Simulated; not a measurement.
CH$_{3}$OS: several calculations on one system

## 1. Relaxation

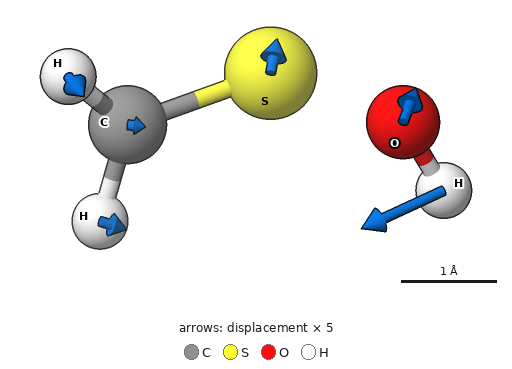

A relaxation of CH₃OS (charge −1). The starting structure is drawn; blue arrows show the displacements, magnified 5 times. The two geometries are superimposed by the best rigid fit.

The picture is a ball-and-stick view, seen at a tilt.

The run was meant to prepare an end point of a later path (torsion) calculation, from a guessed geometry; whether the relaxed structure still is that end point isn't judged here.

The calculation used RKS PBE0-D4/def2-SVPD.

Input file:
```yaml
crystal:
  periodic: [false, false, false]
  atoms:
    - { symbol: C, position_ang: [-0.81668, 0.23313, -0.80691] }
    - { symbol: S, position_ang: [0.68727, -0.3544, -0.55926] }
    - { symbol: O, position_ang: [1.4588, -0.00683, 1.21372] }
    - { symbol: H, position_ang: [-1.68811, -0.29627, -0.43454] }
    - { symbol: H, position_ang: [-0.97093, 1.27684, -1.0572] }
    - { symbol: H, position_ang: [1.32965, -0.85247, 1.64418] }
total_charge: -1
basis:
  gaussian: { orbitals: def2-SVPD }
hamiltonian:
  xc: pbe0
  dispersion: d4
relax:
  f_tol: 0.015
  max_steps: 40
```

Run as
```bash
dft run input.yaml --threads 1 --pin off --max-ram 2048MiB --backend cpu --events-out ev --progress --plain --runs-dir out
```

Atoms of which element are displaced furthest, and by how much?

Hydrogen: up to 0.20 Å, against 0.10 Å for oxygen.

Describe the change and its energy.

After 7 accepted moves (8 points after the start) the energy has fallen by 2.82 kJ/mol. The largest force component goes from 0.65 to 0.0045 eV/Å. The line search rejected the trial step at point 4 of the run, counted from 0. The largest move after the best rigid fit is that of H6, 0.20 Å. Largest moves by element: H 0.20 Å, O 0.10 Å, S 0.09 Å, C 0.04 Å. Among the contacts that change: C1–H5 1.084 → 1.100 Å, C1–S2 1.634 → 1.649 Å, C1–H4 1.086 → 1.100 Å, O3–H6 0.958 → 0.963 Å. Cost: 15 s on 1 thread of Intel(R) Xeon(R) 6975P-C (Granite Rapids) (shared host), peak memory 0.19 GiB.

## 2. Relaxation

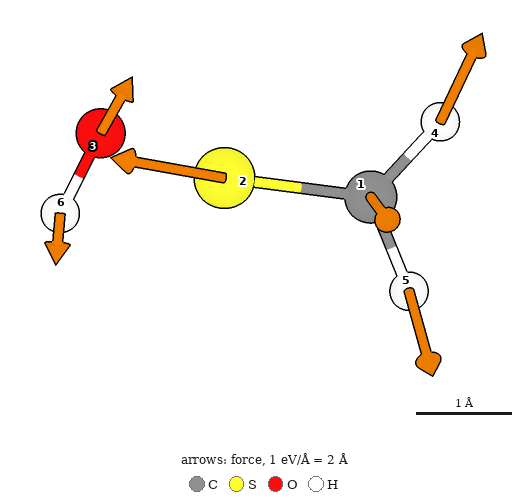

Starting geometry of CH$_{3}$OS (charge −1) with the computed forces as orange arrows. Style: ball-and-stick. Shown at a tilt.

The run was meant to prepare an end point of a later path (torsion) calculation, from a guessed geometry; whether the relaxed structure still is that end point isn't judged here.

Method: RKS PBE0-D4/def2-SVPD.

Input file:
```yaml
crystal:
  periodic: [false, false, false]
  atoms:
    - { symbol: C, position_ang: [-0.81668, 0.23313, -0.80691] }
    - { symbol: S, position_ang: [0.68727, -0.3544, -0.55926] }
    - { symbol: O, position_ang: [1.48847, -1.31637, -2.07326] }
    - { symbol: H, position_ang: [-1.68811, -0.29627, -0.43454] }
    - { symbol: H, position_ang: [-0.97093, 1.27684, -1.0572] }
    - { symbol: H, position_ang: [2.0789, -0.65093, -2.42777] }
total_charge: -1
basis:
  gaussian: { orbitals: def2-SVPD }
hamiltonian:
  xc: pbe0
  dispersion: d4
relax:
  f_tol: 0.015
  max_steps: 40
output:
  orbitals: {}
```

Command:
```bash
dft run input.yaml --threads 1 --pin off --max-ram 2048MiB --backend cpu --events-out ev --progress --plain --runs-dir out
```

Q: What follows when this structure is relaxed?

A: It isn't relaxed: the largest force vector, on S2, is 0.68 eV/Å. The final displacements follow the starting forces only in part (cosine between the two patterns 0.40). The atom that moves furthest after the best rigid fit is H6 (0.27 Å). Largest moves by element: H 0.27 Å, S 0.15 Å, C 0.15 Å, O 0.08 Å. Among the contacts that change: C1–H5 1.084 → 1.100 Å, C1–S2 1.634 → 1.649 Å, C1–H4 1.086 → 1.100 Å, O3–H6 0.958 → 0.963 Å. Over 6 geometry steps the energy falls by 3.33 kcal/mol. Largest force component: 0.6 eV/Å at the start, 0.0096 eV/Å at the end.

## 3. Path

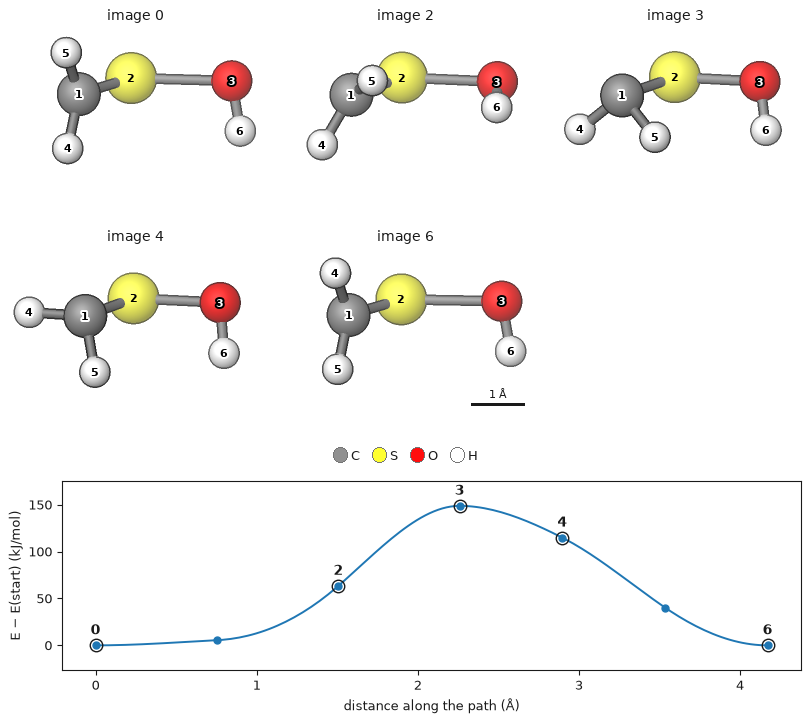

A search for the minimum-energy path of CH$_{3}$OS (charge −1) by the nudged elastic band. Images are numbered from 0 (start) to 6 (end). Style: ball-and-stick. Shown at a tilt.

These are results of RKS PBE0-D4/def2-SVPD, not measurements. Set-up: 5 movable images; climbing image; force threshold 0.05 eV/Å; iteration limit 60; starting path by image-dependent pair potential.

Question: Read off the barrier and say what moves.

Answer: The two ends have the same energy, and the highest point, image 3, lies 148.8 kJ/mol above the start. The motion is a rotation about the C1–S2 bond by about 180°. No bond forms or breaks between the ends. Bond angles that change up to the highest image, for instance: S2–C1–H4 121.2° → 99.3°, S2–C1–H5 121.0° → 101.3°. The band is converged. At the top, the vibrational analysis gives one imaginary mode (535i cm⁻¹), as a transition state must have.

The run took 2 min on 1 thread of Intel(R) Xeon(R) 6975P-C (Granite Rapids), with other jobs on the host, peak memory 0.27 GiB.
